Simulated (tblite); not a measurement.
Geometry relaxation, with input and output: C₃H₁₁ClGe₂O (part 1 of 4)

System: C₃H₁₁ClGe₂O, SMILES Cl[CH2][GeH2][O]C[CH2][GeH3].
Method: GFN2-xTB geometry optimisation, gas phase (tblite 0.8.0).

It belongs to a series of runs on one base structure; here: CH2 inserted into a C-Ge bond.

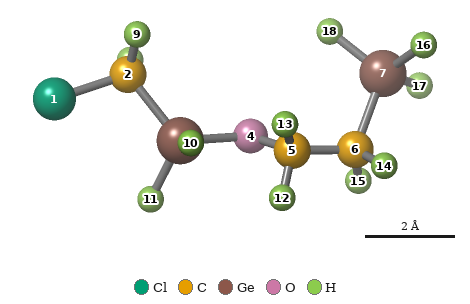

*The input geometry (ball-and-stick view, seen at a tilt; atoms are numbered from 1 in the order of the input). Sticks mark near contacts.*

Bond lengths as drawn: C–C 1.49 Å, C–Cl 1.78 Å, C–Ge 1.94 Å, C–H 1.11 to 1.14 Å, C–O 1.40 Å, Ge–H 1.55 to 1.57 Å and Ge–O 1.78 Å.

**The input**
```
{"job": {"kind": "relax", "xc": "GFN2-xTB", "basis": "xTB"}, "charge": 0, "multiplicity": 1}
Cl    -4.505400     1.366200     0.046600
C     -2.740200     1.507400     0.267300
Ge    -1.944600    -0.007200    -0.652200
O     -0.222700     0.219800    -1.051300
C      0.403300    -0.974700    -0.692300
C      1.871800    -1.014100    -0.945700
Ge     2.903300     0.318700     0.007200
H     -2.396800     2.490000    -0.134700
H     -2.531700     1.521500     1.359600
H     -2.071000    -1.256700     0.252900
H     -2.685600    -0.212100    -2.019400
H     -0.061600    -1.784200    -1.338800
H      0.128000    -1.295800     0.354800
H      2.249200    -2.053700    -0.704900
H      2.024400    -0.791600    -2.035700
H      3.646400    -0.377300     1.192400
H      3.945300     0.906700    -1.002500
H      1.978800     1.443300     0.555500
```

The first line tells a small driver script what to run in tblite; the rest is the geometry in Å.

Hardware: 1 CPU thread, shared host.

Command:
```bash
OMP_NUM_THREADS=1 python <driver script> task.json out
```

**What the program printed**
```
step      E/eV     max force
  0    -665.72215    2.257
  1    -665.91766    0.757
  2    -666.00952    0.713
  3    -666.05663    0.537
  4    -666.10055    0.492
  5    -666.12166    0.433
  6    -666.14543    0.512
  7    -666.16715    0.466
  8    -666.19048    0.420
  9    -666.20847    0.387
 10    -666.22293    0.336
 11    -666.23548    0.370
 12    -666.24750    0.356
 13    -666.25765    0.273
 14    -666.26648    0.233
 15    -666.27596    0.289
 16    -666.28770    0.318
 17    -666.30219    0.409
 18    -666.31708    0.320
 19    -666.32923    0.270
 20    -666.33939    0.298
 21    -666.34914    0.281
 22    -666.35715    0.254
 23    -666.36369    0.230
 24    -666.37100    0.273
 25    -666.37995    0.286
 26    -666.39065    0.331
 27    -666.40064    0.225
 28    -666.40686    0.189
 29    -666.41138    0.161
 30    -666.41690    0.290
 31    -666.42278    0.322
 32    -666.42598    0.289
 33    -666.43255    0.203
 34    -666.43718    0.187
 35    -666.44289    0.213
 36    -666.44775    0.243
 37    -666.45299    0.160
 38    -666.45662    0.121
 39    -666.45978    0.155
 40    -666.46326    0.187
 41    -666.46724    0.181
 42    -666.47118    0.133
 43    -666.47429    0.234
 44    -666.47740    0.167
 45    -666.48042    0.096
 46    -666.48306    0.092
 47    -666.48539    0.091
 48    -666.48709    0.094
 49    -666.48852    0.093
 50    -666.48997    0.111
 51    -666.49149    0.115
 52    -666.49285    0.087
 53    -666.49381    0.087
 54    -666.49457    0.076
 55    -666.49542    0.078
 56    -666.49646    0.107
 57    -666.49750    0.082
 58    -666.49845    0.061
 59    -666.49911    0.056
 60    -666.49973    0.056
 61    -666.50061    0.062
 62    -666.50162    0.070
 63    -666.50251    0.057
 64    -666.50327    0.059
 65    -666.50404    0.055
 66    -666.50492    0.061
 67    -666.50582    0.064
 68    -666.50661    0.066
 69    -666.50727    0.058
 70    -666.50789    0.060
 71    -666.50850    0.057
 72    -666.50897    0.044
 73    -666.50929    0.041
 74    -666.50956    0.043
 75    -666.50995    0.067
 76    -666.51054    0.070
 77    -666.51122    0.064
 78    -666.51172    0.044
 79    -666.51207    0.055
 80    -666.51245    0.060
 81    -666.51300    0.080
 82    -666.51361    0.076
 83    -666.51408    0.051
 84    -666.51448    0.049
 85    -666.51496    0.050
 86    -666.51565    0.068
 87    -666.51645    0.070
 88    -666.51716    0.059
 89    -666.51773    0.058
 90    -666.51839    0.060
 91    -666.51934    0.096
 92    -666.52091    0.111
 93    -666.52264    0.108
 94    -666.52427    0.090
 95    -666.52560    0.073
 96    -666.52661    0.074
 97    -666.52739    0.075
 98    -666.52811    0.075
 99    -666.52882    0.061
100    -666.52974    0.071
101    -666.53031    0.064
102    -666.53074    0.030
103    -666.53092    0.031
104    -666.53102    0.021
105    -666.53108    0.020
106    -666.53118    0.021
107    -666.53125    0.018
108    -666.53133    0.018
109    -666.53140    0.017
110    -666.53149    0.022
111    -666.53157    0.022
112    -666.53162    0.016
113    -666.53166    0.016
114    -666.53171    0.021
115    -666.53180    0.037
116    -666.53194    0.049
117    -666.53210    0.044
118    -666.53223    0.028
119    -666.53233    0.022
120    -666.53243    0.033
121    -666.53258    0.051
122    -666.53277    0.057
123    -666.53297    0.043
124    -666.53313    0.026
125    -666.53326    0.030
126    -666.53342    0.051
127    -666.53365    0.066
128    -666.53395    0.066
129    -666.53427    0.046
130    -666.53451    0.036
131    -666.53466    0.033
132    -666.53477    0.025
133    -666.53487    0.023
134    -666.53497    0.030
135    -666.53508    0.029
136    -666.53518    0.031
137    -666.53525    0.026
138    -666.53529    0.018
139    -666.53532    0.012
140    -666.53534    0.014
141    -666.53536    0.014
142    -666.53538    0.011
143    -666.53541    0.012
144    -666.53543    0.013
145    -666.53546    0.016
146    -666.53549    0.017
147    -666.53553    0.017
148    -666.53556    0.014
149    -666.53560    0.013
150    -666.53564    0.016
151    -666.53568    0.012
152    -666.53571    0.010
153    -666.53573    0.011
154    -666.53574    0.012
155    -666.53576    0.010
156    -666.53577    0.008
```

**Trajectory as extended XYZ (Å, eV, eV/Å), 45 of the 157 frames kept, from step=0 to step=156**
```
18
Properties=species:S:1:pos:R:3:forces:R:3 step=0 energy=-665.72215
Cl   -4.5054    1.3662    0.0466    0.3300   0.0780   0.0610
C    -2.7402    1.5074    0.2673    0.1750   1.2550   0.6290
Ge   -1.9446   -0.0072   -0.6522   -0.7980  -0.4200  -0.9000
O    -0.2227    0.2198   -1.0513   -0.1170   0.3770   0.7020
C     0.4033   -0.9747   -0.6923   -0.7430  -2.1210  -0.2050
C     1.8718   -1.0141   -0.9457    0.6140  -0.6460  -0.8780
Ge    2.9033    0.3187    0.0072    0.4860   0.8170   0.5410
H    -2.3968    2.4900   -0.1347   -0.4030  -0.6020   0.2060
H    -2.5317    1.5215    1.3596   -0.2030  -0.0440  -0.6260
H    -2.0710   -1.2567    0.2529   -0.0080   0.3140  -0.3410
H    -2.6856   -0.2121   -2.0194    0.3340  -0.0200   0.6340
H    -0.0616   -1.7842   -1.3388    0.3100   0.2480   0.4430
H     0.1280   -1.2958    0.3548    0.6120   0.4230  -0.5460
H     2.2492   -2.0537   -0.7049   -0.3630   1.0310  -0.4610
H     2.0244   -0.7916   -2.0357   -0.0790  -0.4880   0.7760
H     3.6464   -0.3773    1.1924   -0.2910   0.4930  -0.4930
H     3.9453    0.9067   -1.0025   -0.4630  -0.2010   0.6800
H     1.9788    1.4433    0.5555    0.6070  -0.4950  -0.2230
18
Properties=species:S:1:pos:R:3:forces:R:3 step=4 energy=-666.10055
Cl   -4.4842    1.3794    0.0543   -0.1560   0.0820   0.0260
C    -2.7363    1.5412    0.2786    0.0530  -0.0160  -0.0890
Ge   -1.9949   -0.0080   -0.6866    0.2220   0.1570   0.3070
O    -0.2372    0.1991   -0.9759   -0.1720  -0.0910   0.1490
C     0.3982   -1.0451   -0.7083   -0.0750   0.1070   0.0480
C     1.8802   -1.0125   -0.9626    0.0250   0.0620  -0.0920
Ge    2.9152    0.3484    0.0266   -0.2850  -0.3400  -0.2130
H    -2.4195    2.4915   -0.1325   -0.0370   0.1980  -0.0100
H    -2.5405    1.5220    1.3464    0.0390   0.0320   0.0420
H    -2.0794   -1.2261    0.2142   -0.1660   0.0320  -0.1320
H    -2.6702   -0.2197   -1.9886   -0.1420  -0.0800  -0.2740
H    -0.0641   -1.8160   -1.3368    0.0330  -0.1830   0.0080
H     0.1845   -1.2832    0.3345    0.2390  -0.3280   0.2040
H     2.2468   -2.0121   -0.7407    0.1890  -0.0720  -0.0270
H     2.0275   -0.8305   -2.0211    0.0840  -0.0110  -0.2430
H     3.6244   -0.3278    1.1528    0.0570   0.1100   0.0850
H     3.9095    0.8954   -0.9371    0.1070   0.1250   0.0970
H     2.0315    1.4103    0.5416   -0.0150   0.2140   0.1140
18
Properties=species:S:1:pos:R:3:forces:R:3 step=7 energy=-666.16715
Cl   -4.4926    1.3969    0.0618   -0.0090   0.0640   0.0290
C    -2.7337    1.5555    0.2728   -0.1240   0.2690   0.0960
Ge   -1.9973    0.0108   -0.6745   -0.1850  -0.0870  -0.2750
O    -0.2588    0.1760   -0.9235    0.2270   0.0280  -0.0270
C     0.3956   -1.0620   -0.7052    0.0250  -0.3100   0.1060
C     1.8775   -1.0098   -0.9855   -0.0530  -0.3350  -0.3200
Ge    2.8853    0.3263    0.0111    0.0420   0.2450   0.0860
H    -2.4336    2.5202   -0.1327   -0.0310  -0.0010   0.0650
H    -2.5385    1.5280    1.3461    0.0300   0.0710  -0.1170
H    -2.1078   -1.2127    0.1834   -0.2000  -0.1630   0.1020
H    -2.6778   -0.2315   -2.0032    0.0650   0.0490   0.0830
H    -0.0619   -1.8530   -1.3340    0.0770   0.1680   0.2070
H     0.2409   -1.3242    0.3498    0.0920  -0.2640  -0.0340
H     2.2714   -2.0046   -0.7601    0.0470   0.0260  -0.0280
H     2.0391   -0.8475   -2.0496   -0.0430   0.0690  -0.1010
H     3.6220   -0.2929    1.1482    0.0110  -0.0480   0.1190
H     3.9088    0.9078   -0.8962    0.1120   0.1020  -0.0410
H     2.0528    1.4231    0.5500   -0.0840   0.1160   0.0520
18
Properties=species:S:1:pos:R:3:forces:R:3 step=11 energy=-666.23548
Cl   -4.5073    1.4332    0.0775   -0.0340   0.0610   0.0240
C    -2.7516    1.5982    0.2686    0.0770  -0.1410  -0.1050
Ge   -2.0213    0.0193   -0.6881    0.1710  -0.0430   0.2120
O    -0.2439    0.1351   -0.8603   -0.0430  -0.1360   0.0800
C     0.4130   -1.1155   -0.6858    0.1300   0.0480  -0.0550
C     1.8802   -1.0378   -1.0424    0.2020   0.2140   0.2250
Ge    2.8605    0.3403    0.0031    0.0840   0.0260  -0.0220
H    -2.4537    2.5655   -0.1244   -0.0010   0.0220  -0.0270
H    -2.5292    1.5520    1.3326   -0.0010   0.0600  -0.0030
H    -2.1861   -1.2223    0.1638   -0.1650   0.0340   0.0190
H    -2.6775   -0.2337   -2.0163    0.0320   0.0830  -0.0920
H    -0.0627   -1.8830   -1.3033   -0.1230  -0.1140  -0.0620
H     0.3220   -1.4233    0.3636   -0.0130  -0.0350  -0.0080
H     2.3155   -2.0055   -0.7941    0.0810  -0.0630  -0.1300
H     2.0361   -0.8554   -2.1072   -0.1630   0.0120   0.0930
H     3.6132   -0.2617    1.1603   -0.1390  -0.0490  -0.0420
H     3.9264    0.9421   -0.8562    0.0020   0.0490  -0.0540
H     2.0575    1.4589    0.5675   -0.0970  -0.0280  -0.0530
18
Properties=species:S:1:pos:R:3:forces:R:3 step=14 energy=-666.26648
Cl   -4.5155    1.4613    0.0895    0.0540   0.0020  -0.0110
C    -2.7532    1.6075    0.2559    0.0860   0.0100   0.0310
Ge   -2.0181    0.0111   -0.6776    0.0720   0.0010   0.0570
O    -0.2328    0.0967   -0.8184   -0.1110   0.0420   0.0850
C     0.4398   -1.1485   -0.6793   -0.1410  -0.0490   0.0700
C     1.9072   -1.0329   -1.0454   -0.1590  -0.0830  -0.0160
Ge    2.8663    0.3643    0.0013   -0.0810  -0.1080  -0.0860
H    -2.4638    2.5861   -0.1241    0.0260  -0.1170  -0.1030
H    -2.5246    1.5748    1.3208   -0.0090  -0.0030  -0.0160
H    -2.2553   -1.2272    0.1628   -0.0970   0.0400   0.0240
H    -2.6654   -0.2177   -2.0277    0.1180   0.0840   0.0270
H    -0.0755   -1.9063   -1.2914    0.2280  -0.0060  -0.0480
H     0.3598   -1.4803    0.3638    0.0150  -0.0030   0.0430
H     2.3498   -2.0110   -0.8325    0.1140   0.1340  -0.0690
H     2.0077   -0.8532   -2.1191    0.0060   0.1100   0.1490
H     3.5858   -0.2576    1.1622   -0.0650  -0.0440   0.0090
H     3.9369    0.9682   -0.8479    0.0070   0.0490  -0.0490
H     2.0420    1.4709    0.5660   -0.0620  -0.0600  -0.0960
18
Properties=species:S:1:pos:R:3:forces:R:3 step=18 energy=-666.31708
Cl   -4.5065    1.5097    0.1054    0.0680  -0.1060  -0.0680
C    -2.7352    1.6214    0.2416   -0.0920   0.0330   0.0730
Ge   -2.0093   -0.0011   -0.6433   -0.3030  -0.0200  -0.1020
O    -0.2399    0.0286   -0.7048    0.1300  -0.0890   0.0540
C     0.4552   -1.2154   -0.6445    0.1440   0.0150   0.0710
C     1.9070   -1.0365   -1.0499    0.0570   0.0670  -0.1120
Ge    2.8515    0.3758   -0.0273   -0.0160   0.0480   0.0900
H    -2.4662    2.5907   -0.1647    0.1860  -0.0370  -0.1250
H    -2.5153    1.6156    1.3044    0.0940   0.0290   0.1120
H    -2.4113   -1.2179    0.1648    0.0200   0.0210   0.0090
H    -2.5988   -0.1613   -2.0351    0.1450   0.0290   0.0710
H    -0.0303   -1.9598   -1.2907    0.0240   0.0230   0.0290
H     0.4305   -1.5854    0.3842   -0.1120  -0.0770   0.0910
H     2.4459   -1.9800   -0.9218   -0.1270   0.0410   0.0930
H     1.9572   -0.8089   -2.1085   -0.0340   0.1770  -0.2200
H     3.5129   -0.2596    1.1625    0.0180   0.0100  -0.0160
H     3.9460    1.0237   -0.8393   -0.1570  -0.1310   0.0540
H     1.9978    1.4669    0.5257   -0.0450  -0.0320  -0.1040
18
Properties=species:S:1:pos:R:3:forces:R:3 step=21 energy=-666.34914
Cl   -4.4911    1.5190    0.1026   -0.0540  -0.0660  -0.0480
C    -2.7280    1.6311    0.2453    0.1340  -0.0290  -0.0020
Ge   -2.0319   -0.0121   -0.6278    0.2090   0.0130   0.1870
O    -0.2365   -0.0163   -0.6357   -0.1710  -0.0490   0.0510
C     0.4756   -1.2509   -0.6153    0.0330   0.0370  -0.0600
C     1.9102   -1.0270   -1.0640    0.0820   0.1840  -0.0130
Ge    2.8395    0.3829   -0.0330   -0.0620  -0.0460   0.0760
H    -2.4377    2.5760   -0.2087    0.1090  -0.0600   0.0260
H    -2.4976    1.6432    1.3086    0.0510   0.0990  -0.0050
H    -2.4964   -1.2094    0.1714    0.0240  -0.0160  -0.0350
H    -2.5362   -0.1209   -2.0329   -0.0090  -0.0410  -0.1740
H     0.0076   -1.9825   -1.2877   -0.0970  -0.0080   0.0840
H     0.4492   -1.6493    0.4069    0.0600  -0.0440  -0.0700
H     2.4830   -1.9521   -0.9613   -0.1420  -0.0070  -0.0280
H     1.9212   -0.7532   -2.1187   -0.0700   0.0000  -0.0280
H     3.4723   -0.2654    1.1614    0.0560   0.0500   0.0170
H     3.9292    1.0360   -0.8350   -0.0670  -0.1050   0.0320
H     1.9588    1.4572    0.4829   -0.0860   0.0870  -0.0110
18
Properties=species:S:1:pos:R:3:forces:R:3 step=25 energy=-666.37995
Cl   -4.4735    1.5196    0.0921    0.2150   0.0080  -0.0070
C    -2.6986    1.6385    0.2476   -0.0040  -0.0410  -0.0160
Ge   -2.0250   -0.0225   -0.5969   -0.1470  -0.1110  -0.2070
O    -0.2592   -0.0763   -0.5393    0.1920   0.0280   0.0500
C     0.4963   -1.2843   -0.5981   -0.0980   0.0050   0.0170
C     1.9108   -0.9948   -1.0876   -0.2380  -0.1560   0.0240
Ge    2.8075    0.3899   -0.0202   -0.0520   0.0760   0.0040
H    -2.3906    2.5583   -0.2420    0.0170   0.0050   0.0110
H    -2.4697    1.6974    1.3095    0.0000   0.0390  -0.0180
H    -2.5810   -1.2065    0.1621    0.0230  -0.0400  -0.0350
H    -2.4733   -0.0954   -2.0531    0.0700  -0.0310   0.1890
H     0.0204   -2.0139   -1.2648   -0.0730   0.0270  -0.0450
H     0.5078   -1.7282    0.4071    0.1510   0.0510  -0.0660
H     2.4899   -1.9196   -1.0169   -0.0440   0.0400  -0.0840
H     1.8748   -0.7055   -2.1399   -0.0170   0.0280   0.0860
H     3.4462   -0.2491    1.1678    0.0050   0.0130   0.0970
H     3.9003    1.0271   -0.8120    0.0580  -0.0010  -0.0450
H     1.9081    1.4716    0.4434   -0.0570   0.0600   0.0450
18
Properties=species:S:1:pos:R:3:forces:R:3 step=28 energy=-666.40686
Cl   -4.4209    1.5299    0.0811    0.0420   0.0220  -0.0240
C    -2.6531    1.6421    0.2435    0.0690   0.0130  -0.0230
Ge   -2.0254   -0.0515   -0.5786   -0.0560  -0.0040   0.0480
O    -0.2682   -0.1544   -0.3977    0.0450  -0.0280  -0.0040
C     0.5050   -1.3341   -0.5752    0.0420  -0.0530   0.0220
C     1.8794   -0.9755   -1.1094    0.0590   0.0040  -0.0280
Ge    2.7574    0.4084   -0.0087   -0.0280  -0.0160  -0.0570
H    -2.3355    2.5391   -0.2813    0.0160   0.0130  -0.0560
H    -2.4362    1.7728    1.3015    0.0480  -0.1160  -0.0150
H    -2.6956   -1.2067    0.1395    0.0720  -0.0080  -0.0860
H    -2.3836   -0.0674   -2.0536    0.0310  -0.0630   0.1040
H     0.0218   -2.0560   -1.2442   -0.1520   0.0910  -0.0650
H     0.6182   -1.8253    0.3958   -0.0180   0.0040   0.1150
H     2.5017   -1.8714   -1.1123   -0.0130  -0.0530   0.0080
H     1.8083   -0.6448   -2.1453   -0.0840   0.1110   0.0130
H     3.4046   -0.2220    1.1891   -0.1260   0.0570   0.0270
H     3.8767    1.0235   -0.7875    0.0180   0.0250  -0.0450
H     1.8366    1.4995    0.4021    0.0340   0.0020   0.0680
```

Time and hardware: the GFN2-xTB geometry optimisation behind this (18 atoms in its input) took 2.5 s on one thread of Arm Neoverse N1, with a peak memory of 0.18 GiB. The machine was shared, so the time is rough.
